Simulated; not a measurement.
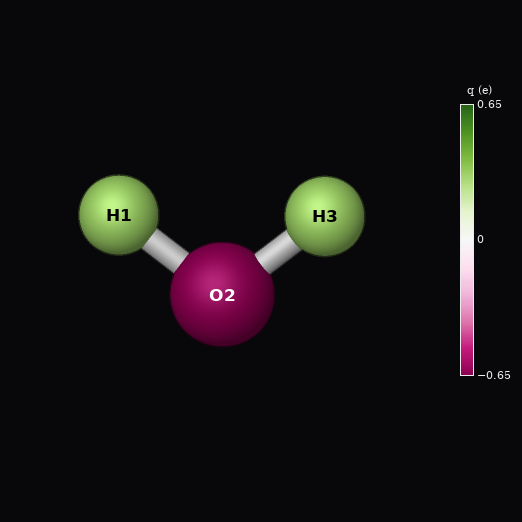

Atoms are coloured by their Mulliken charges. The geometry was computed by an optimisation with PBE0-D4/def2-TZVP. Method: RKS PBE0-D4/def2-TZVP.

List the Mulliken charges.

```csv
atom,value (e)
H1,0.32
O2,−0.65
H3,0.32
```

Mulliken values depend strongly on the basis set and can even reverse the polarity of a bond.

Time and hardware: the PBE0-D4/def2-TZVP relaxation behind this (3 atoms in its input) took 0.66 s (wall time) on 4 threads (processor not recorded). The program was a development build.
